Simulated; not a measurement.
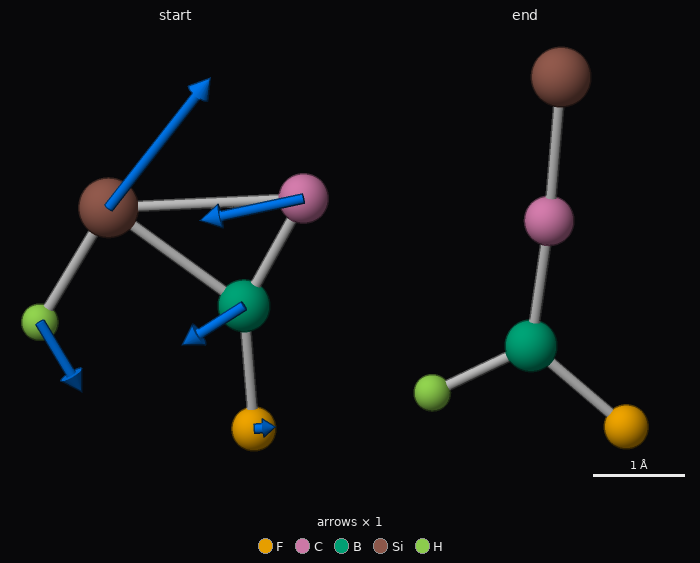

The structure of CHBFSi (charge −1) before (left) and after (right) a relaxation, at one scale. The blue arrows give the displacements, at their true length.

The picture is a ball-and-stick view, seen at a tilt.



Computed with RKS PBE-D4/def2-SVPD. Set-up: force threshold 0.03 eV/Å; at most 250 steps.

Question: Summarise the run.

Answer: The atom that moves furthest after the best rigid fit is the Si atom (1.92 Å). Largest moves by element: Si 1.92 Å, C 1.19 Å, H 0.94 Å, B 0.85 Å, F 0.25 Å. Near-neighbour distances that change, for instance: H–Si 1.556 → 3.982 Å, B–Si 1.865 → 3.160 Å, B–H 2.275 → 1.236 Å, C–Si 2.166 → 1.681 Å. New bonds form: B–H (2.27 → 1.24 Å). Bonds break: B–Si (1.86 → 3.16 Å), H–Si (1.56 → 3.98 Å). Among the angles between lasting bonds that change: B–C–Si 58.2° → 176.6°, F–B–C 148.2° → 123.5°. After 18 accepted moves (19 points after the start) the energy has fallen by 63.0 kcal/mol. The largest force component goes from 3.5 to 0.028 eV/Å. The line search rejected the trial step at point 6 of the run, counted from 0. The run took 36 s on 2 threads of Intel Xeon Platinum 8259CL @ 2.50GHz, with other jobs on the host.
